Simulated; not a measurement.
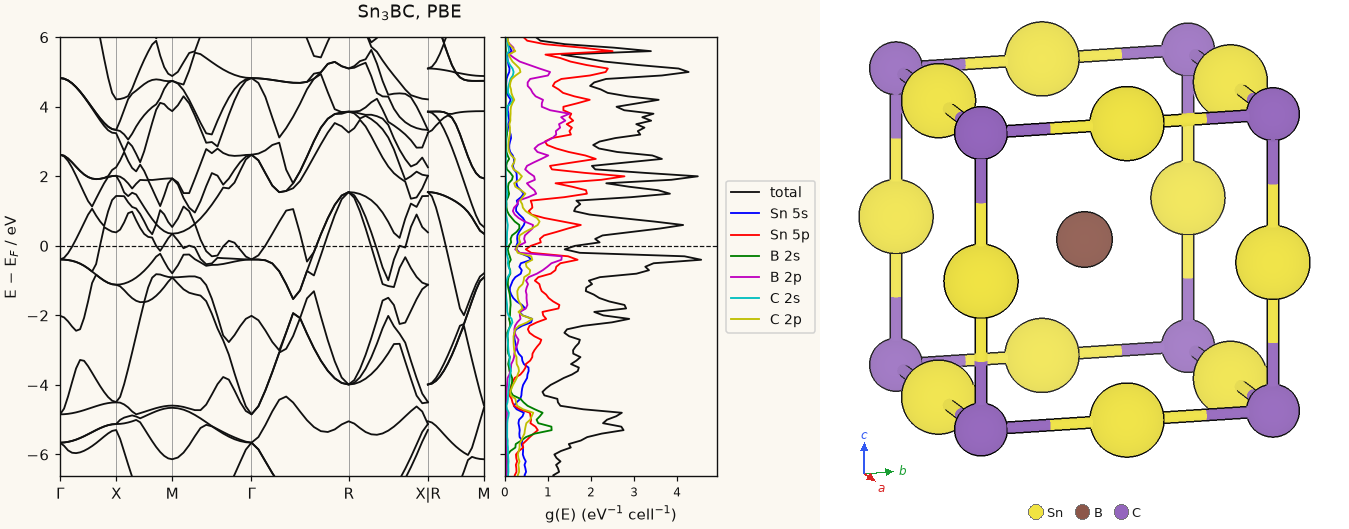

Band structure and density of states, beside the structure. Energies are counted from the Fermi level. The partial curves are projected on Löwdin-orthogonalised atomic shells.

System: Sn₃BC, space group Pm-3m, 5 atoms in the cell.

Computed with an electronic-structure code: DFT PBE, scalar-relativistic, plane waves, PAW, no spin polarisation, 8×8×8 k mesh, 420 eV cutoff, Gaussian smearing of 0.1 eV.

### Metal, semiconductor or insulator?

A metal: 3 bands cross the Fermi level along this path.

### What is the density of states at the Fermi level?

The density of states at the Fermi level isn't well fixed here: it changes fast, and within 0.3 eV it runs from 1.4 to 4.2 per eV and cell.

### What carries the states at the Fermi level?

By projected weight, the states within 0.3 eV of the Fermi level are Sn 5p (35 %), B 2p (25 %), C 2p (15 %) and Sn 5s (15 %).

### Which levels at R lie nearest to the Fermi level?

At R the nearest levels lie 3.99 eV below and 1.55 eV above the Fermi level.

The structure is an invented one, so it need not be a known or stable phase.

The PBE single point behind this (5 atoms in its input) took 91 s (wall time) on one thread of Arm Neoverse N1, with a peak memory of 0.44 GiB. The command was `dft run input.yaml --threads 1 --pin off --max-ram 2560MiB --backend cpu --events-out ev --progress --plain --runs-dir out`. The host was shared, and the program was a development build.
